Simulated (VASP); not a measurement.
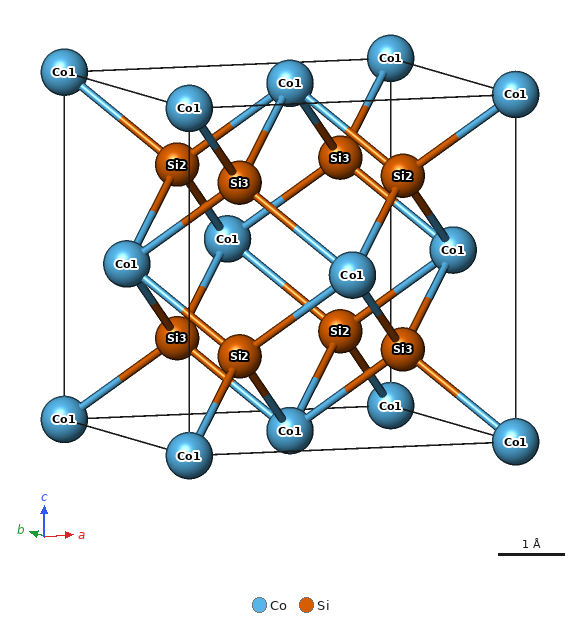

**Figure 1.** The structure as given in the input (ball-and-stick view of the cell 4 times as large as that of the calculation, set on its symmetry axes, seen slightly off an axis; atoms are numbered from 1 in the order of the input).

## CoSi2: geometry relaxation (part 1 of 2)

System: CoSi2 (Fm-3m, 3 atoms in the cell).
Method: Kohn-Sham DFT of a periodic cell, PBEsol, VASP PAW PBE potentials, recommended, no spin polarisation (VASP 6.6.1).

The structure was built on a prototype by a generator; it need not be a known phase.

INCAR
```
  PREC = Accurate
  ENCUT = 600
  EDIFF = 1E-7
  ISMEAR = 1
  SIGMA = 0.1
  LREAL = F
  LASPH = T
  NELM = 120
  ALGO = Normal
  ISIF = 3
  LWAVE = F
  LCHARG = F
  GGA = PS
  IBRION = 2
  NSW = 40
  EDIFFG = -0.005
```

KPOINTS
```
Automatic mesh
0
Gamma
  14 14 14
```

POSCAR
```
CoSi2
1.0
    0.0000000000      2.6600000000      2.6600000000
    2.6600000000      0.0000000000      2.6600000000
    2.6600000000      2.6600000000      0.0000000000
Co Si
1 2
Direct
    0.0000000000      0.0000000000      0.0000000000
    0.2500000000      0.2500000000      0.2500000000
    0.7500000000      0.7500000000      0.7500000000
```

Run on 1 thread of Intel Xeon (Granite Rapids), 64 GiB of memory available, shared host.

Run as:
```bash
cat potpaw_PBE.64/Co/POTCAR potpaw_PBE.64/Si/POTCAR > POTCAR
mpirun -np 1 vasp_std > vasp.out
```

OSZICAR
```
N       E                     dE             d eps       ncg     rms          rms(c)
DAV:   1     0.759510175264E+02    0.75951E+02   -0.77387E+03  2496   0.153E+03
DAV:   2    -0.177181869314E+02   -0.93669E+02   -0.87738E+02  2520   0.273E+02
DAV:   3    -0.224878091212E+02   -0.47696E+01   -0.45850E+01  3164   0.707E+01
DAV:   4    -0.226092288673E+02   -0.12142E+00   -0.12097E+00  3056   0.105E+01
DAV:   5    -0.226127876442E+02   -0.35588E-02   -0.35578E-02  3340   0.190E+00    0.153E+01
DAV:   6    -0.262625399801E+02   -0.36498E+01   -0.43821E+01  3168   0.144E+02    0.179E+01
DAV:   7    -0.210058459712E+02    0.52567E+01   -0.18253E+01  3272   0.112E+02    0.367E+00
DAV:   8    -0.210210507919E+02   -0.15205E-01   -0.11407E+00  2996   0.902E+00    0.189E+00
DAV:   9    -0.209820920558E+02    0.38959E-01   -0.11000E-01  3220   0.702E+00    0.445E-01
DAV:  10    -0.209814406505E+02    0.65141E-03   -0.62929E-03  3160   0.863E-01    0.665E-02
DAV:  11    -0.209814063247E+02    0.34326E-04   -0.30212E-04  3760   0.271E-01    0.451E-02
DAV:  12    -0.209814135087E+02   -0.71839E-05   -0.18185E-05  2868   0.479E-02    0.227E-02
DAV:  13    -0.209814127952E+02    0.71344E-06   -0.26504E-06  3412   0.148E-02    0.458E-03
DAV:  14    -0.209814127843E+02    0.10948E-07   -0.52495E-07  3108   0.960E-03
   1 F= -.20981413E+02 E0= -.20981154E+02  d E =-.209814E+02
       N       E                     dE             d eps       ncg     rms          rms(c)
DAV:   1    -0.209976605673E+02   -0.16248E-01   -0.19114E-01  2780   0.899E+00    0.120E+00
DAV:   2    -0.210442553895E+02   -0.46595E-01   -0.49686E-01  3236   0.157E+01    0.203E+00
DAV:   3    -0.209814602286E+02    0.62795E-01   -0.25379E-01  3224   0.116E+01    0.208E-01
DAV:   4    -0.209812481415E+02    0.21209E-03   -0.51082E-03  2580   0.592E-01    0.890E-02
DAV:   5    -0.209811651303E+02    0.83011E-04   -0.27405E-04  3496   0.342E-01    0.284E-02
DAV:   6    -0.209811627824E+02    0.23479E-05   -0.28301E-05  3824   0.615E-02    0.740E-03
DAV:   7    -0.209811625080E+02    0.27436E-06   -0.93233E-07  2864   0.110E-02    0.347E-03
DAV:   8    -0.209811623262E+02    0.18183E-06   -0.44920E-07  2744   0.120E-02    0.243E-03
DAV:   9    -0.209811622962E+02    0.30004E-07   -0.65030E-08  1392   0.462E-03
   2 F= -.20981162E+02 E0= -.20980898E+02  d E =0.250488E-03
       N       E                     dE             d eps       ncg     rms          rms(c)
DAV:   1    -0.209871087997E+02   -0.59465E-02   -0.61894E-02  2764   0.513E+00    0.680E-01
DAV:   2    -0.210024203121E+02   -0.15312E-01   -0.16437E-01  3336   0.901E+00    0.118E+00
DAV:   3    -0.209818915570E+02    0.20529E-01   -0.82161E-02  3252   0.642E+00    0.126E-01
DAV:   4    -0.209817837074E+02    0.10785E-03   -0.13994E-03  2584   0.351E-01    0.432E-02
DAV:   5    -0.209817650382E+02    0.18669E-04   -0.72581E-05  3616   0.165E-01    0.138E-02
DAV:   6    -0.209817637556E+02    0.12826E-05   -0.59383E-06  3776   0.282E-02    0.275E-03
DAV:   7    -0.209817637782E+02   -0.22614E-07   -0.19956E-07  1808   0.715E-03
   3 F= -.20981764E+02 E0= -.20981503E+02  d E =-.350994E-03
```

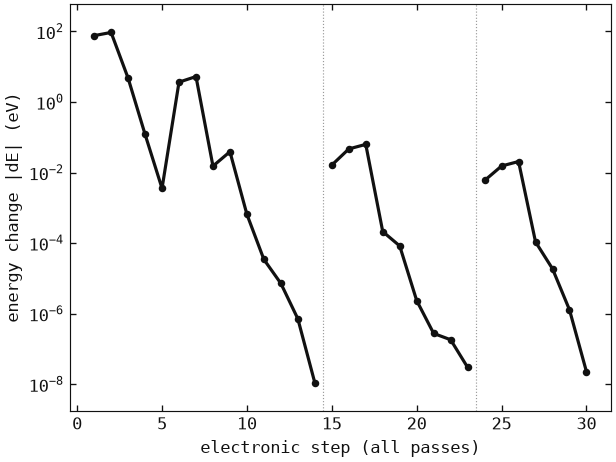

**Figure 2.** Convergence of the self-consistent field: energy change |dE| against the electronic step. Each stretch between dotted lines is the SCF of one geometry step of a relaxation. The 3 ionic steps take 7 to 14 electronic steps each. The density is held fixed in the first few steps, and dE rises again when its update begins.

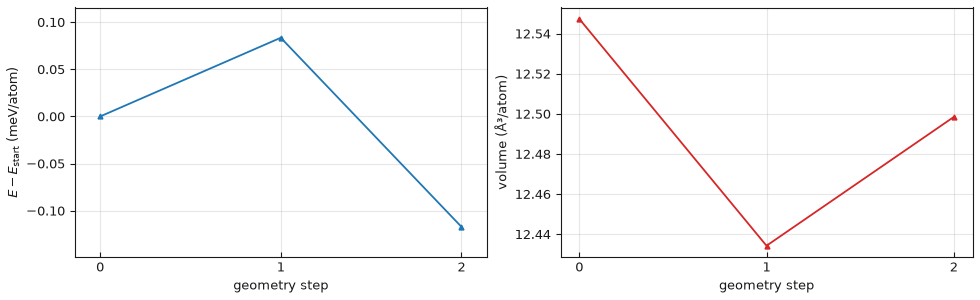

**Figure 3.** Progress of the relaxation, step by step (steps are counted from 0). No atom moves by more than 0.005 Å relative to the cell. Over 2 geometry steps the energy falls by 0.1 meV per atom. All forces vanish by symmetry, so only the cell relaxes.

Parts of OUTCAR
```
PREC = Accurate
   ENCUT = 600
   EDIFF = 1E-7
   ISMEAR = 1
   LREAL = F
   LASPH = T
   NELM = 120
   ISIF = 3
   GGA = PS
   IBRION = 2
   NSW = 40
   EDIFFG = -0.005

 ion  position               nearest neighbor table
   1  0.000  0.000  0.000-   3 2.30   3 2.30   3 2.30   2 2.30   3 2.30   2 2.30   2 2.30   2 2.30

   2  0.250  0.250  0.250-   1 2.30   1 2.30   1 2.30   1 2.30   3 2.66   3 2.66   3 2.66   3 2.66
                             3 2.66   3 2.66
   3  0.750  0.750  0.750-   1 2.30   1 2.30   1 2.30   1 2.30   2 2.66   2 2.66   2 2.66   2 2.66
                             2 2.66   2 2.66

  LATTYP: Found a face centered cubic cell.
 ALAT       =     5.3200000000

  Lattice vectors:

 A1 = (   0.0000000000,   2.6600000000,   2.6600000000)
 A2 = (   2.6600000000,   0.0000000000,   2.6600000000)
 A3 = (   2.6600000000,   2.6600000000,   0.0000000000)

Analysis of symmetry for initial positions (statically):
=====================================================================
 Subroutine PRICEL returns:
 Original cell was already a primitive cell.

 Routine SETGRP: Setting up the symmetry group for a
 face centered cubic supercell.

 Subroutine GETGRP returns: Found 48 space group operations
 (whereof 48 operations were pure point group operations)
 out of a pool of 48 trial point group operations.

The static configuration has the point symmetry O_h .

Analysis of symmetry for dynamics (positions and initial velocities):
=====================================================================
 Subroutine PRICEL returns:
 Original cell was already a primitive cell.

 Routine SETGRP: Setting up the symmetry group for a
 face centered cubic supercell.

 Subroutine GETGRP returns: Found 48 space group operations
 (whereof 48 operations were pure point group operations)
 out of a pool of 48 trial point group operations.

The dynamic configuration has the point symmetry O_h .

 Subroutine INISYM returns: Found 48 space group operations
 (whereof 48 operations are pure point group operations),
 and found     1 'primitive' translations

----------------------------------------------------------------------------------------

                                     Primitive cell

  volume of cell :      37.6422

  direct lattice vectors                    reciprocal lattice vectors
     0.000000000  2.660000000  2.660000000    -0.187969925  0.187969925  0.187969925
     2.660000000  0.000000000  2.660000000     0.187969925 -0.187969925  0.187969925
     2.660000000  2.660000000  0.000000000     0.187969925  0.187969925 -0.187969925

  length of vectors
     3.761808076  3.761808076  3.761808076     0.325573460  0.325573460  0.325573460

  position of ions in fractional coordinates (direct lattice)
     0.000000000  0.000000000  0.000000000
     0.250000000  0.250000000  0.250000000
     0.750000000  0.750000000  0.750000000

  ion indices of the primitive-cell ions
   primitive index   ion index
                 1           1
                 2           2
                 3           3

----------------------------------------------------------------------------------------

 KPOINTS: Automatic mesh

Automatic generation of k-mesh.
 Grid dimensions read from file:
 generate k-points for:   14   14   14

 Generating k-lattice:

  Cartesian coordinates                     Fractional coordinates (reciprocal lattice)
    -0.013426423  0.013426423  0.013426423     0.071428571  0.000000000  0.000000000
     0.013426423 -0.013426423  0.013426423     0.000000000  0.071428571  0.000000000
     0.013426423  0.013426423 -0.013426423     0.000000000  0.000000000  0.071428571

  Length of vectors
     0.023255247  0.023255247  0.023255247

  Shift w.r.t. Gamma in fractional coordinates (k-lattice)
     0.000000000  0.000000000  0.000000000

 Subroutine IBZKPT returns following result:
 ===========================================

 Found    104 irreducible k-points:

 Following reciprocal coordinates:
            Coordinates               Weight
  0.000000  0.000000  0.000000      1.000000
  0.071429  0.000000  0.000000      8.000000
  0.142857  0.000000  0.000000      8.000000
  0.214286  0.000000  0.000000      8.000000
  0.285714  0.000000  0.000000      8.000000
  0.357143  0.000000  0.000000      8.000000
  0.428571  0.000000  0.000000      8.000000
  0.500000  0.000000  0.000000      4.000000
  0.071429  0.071429  0.000000      6.000000
  0.142857  0.071429  0.000000     24.000000
  0.214286  0.071429  0.000000     24.000000
  0.285714  0.071429  0.000000     24.000000
  0.357143  0.071429  0.000000     24.000000
  0.428571  0.071429  0.000000     24.000000
  0.500000  0.071429  0.000000     24.000000
 -0.428571  0.071429  0.000000     24.000000
 -0.357143  0.071429  0.000000     24.000000
 -0.285714  0.071429  0.000000     24.000000
 -0.214286  0.071429  0.000000     24.000000
 -0.142857  0.071429  0.000000     24.000000
 -0.071429  0.071429  0.000000     12.000000
  0.142857  0.142857  0.000000      6.000000
  0.214286  0.142857  0.000000     24.000000
  0.285714  0.142857  0.000000     24.000000
 [... further k-points ...]
   k-points           NKPTS =    104   k-points in BZ     NKDIM =    104   number of bands    NBANDS=     12
   number of dos      NEDOS =    301   number of ions     NIONS =      3
   total plane-waves  NPLWV =  27000
   dimension x,y,z NGX =    30 NGY =   30 NGZ =   30
   dimension x,y,z NGXF=    60 NGYF=   60 NGZF=   60
   ions per type =               1   2
   NGX,Y,Z   is equivalent  to a cutoff of  13.26, 13.26, 13.26 a.u.
   NGXF,Y,Z  is equivalent  to a cutoff of  26.52, 26.52, 26.52 a.u.
 SYSTEM =  unknown system
   PREC   = accura    normal or accurate (medium, high low for compatibility)
   ISTART =      0    job   : 0-new  1-cont  2-samecut
   ICHARG =      2    charge: 1-file 2-atom 10-const
   ISPIN  =      1    spin polarized calculation?
   LNONCOLLINEAR =      F non collinear calculations
   LSORBIT =      F    spin-orbit coupling
   LASPH  =      T    aspherical Exc in radial PAW
   ENCUT  =  600.0 eV  44.10 Ry    6.64 a.u.   7.51  7.51  7.51*2*pi/ulx,y,z
   NELM   =    120;   NELMIN=  2; NELMDL= -5     # of ELM steps
   EDIFF  = 0.1E-06   stopping-criterion for ELM
   LREAL  =      F    real-space projection
   EDIFFG = -.5E-02   stopping-criterion for IOM
   NSW    =     40    number of steps for IOM
   IBRION =      2    ionic relax: 0-MD 1-quasi-New 2-CG
   NFREE  =      1    steps in history (QN), initial steepest desc. (CG)
   ISIF   =      3    stress and relaxation
   ISYM   =      2    0-nonsym 1-usesym 2-fastsym
   POTIM  = 0.5000    time-step for ionic-motion
   TEBEG  =    0.0;   TEEND  =   0.0 temperature during run
   PSTRESS=    0.0 pullay stress
   NELECT =      17.0000    total number of electrons
   NUPDOWN=      -1.0000    fix difference up-down
   EMIN   =  10.00;   EMAX   =-10.00  energy-range for DOS
   EFERMI =   0.00;   METHOD = LEGACY
   ISMEAR =     1;   SIGMA  =   0.10  broadening in eV -4-tet -1-fermi 0-gaus
   EFERMI_NEDOS =   21; number of points for ismear=-14 and -15
   IALGO  =     38    algorithm
   IMIX   =      4    mixing-type and parameters
     AMIX     =   0.40;   BMIX     =  1.00
     AMIX_MAG =   1.60;   BMIX_MAG =  1.00
  volume/ion in A,a.u.               =      12.55        84.67
  Fermi-wavevector in a.u.,A,eV,Ry     =   1.256029  2.373550 21.464655  1.577608
  Thomas-Fermi vector in A             =   2.389756
   LORBIT       =      0    0 simple, 1 ext, 2 COOP (PROOUT), +10 PAW based schemes
   GGA     = PS    functional components
   LHFCALC =     F    Hartree Fock is set to
   AEXX    =    0.0000 exact exchange contribution
   IVDW    =     0    specifies the selected vdW correction
   LEPSILON=     F    determine dielectric tensor
   LRPA    =     F    only Hartree local field effects (RPA)
 conjugate gradient relaxation of ions
 non-spin polarized calculation
 Methfessel and Paxton  Order N= 1 SIGMA  =   0.10
  energy-cutoff  :      600.00
  volume of cell :       37.64
 maximum number of plane-waves:      1283
   NGX = 15   NGY = 15   NGZ = 15
```

Time and hardware: the PBEsol cell relaxation behind this (3 atoms in its input) took 55 s of wall time on one MPI rank of Intel Xeon 6975P-C (Granite Rapids). The machine was shared, so the time is rough.
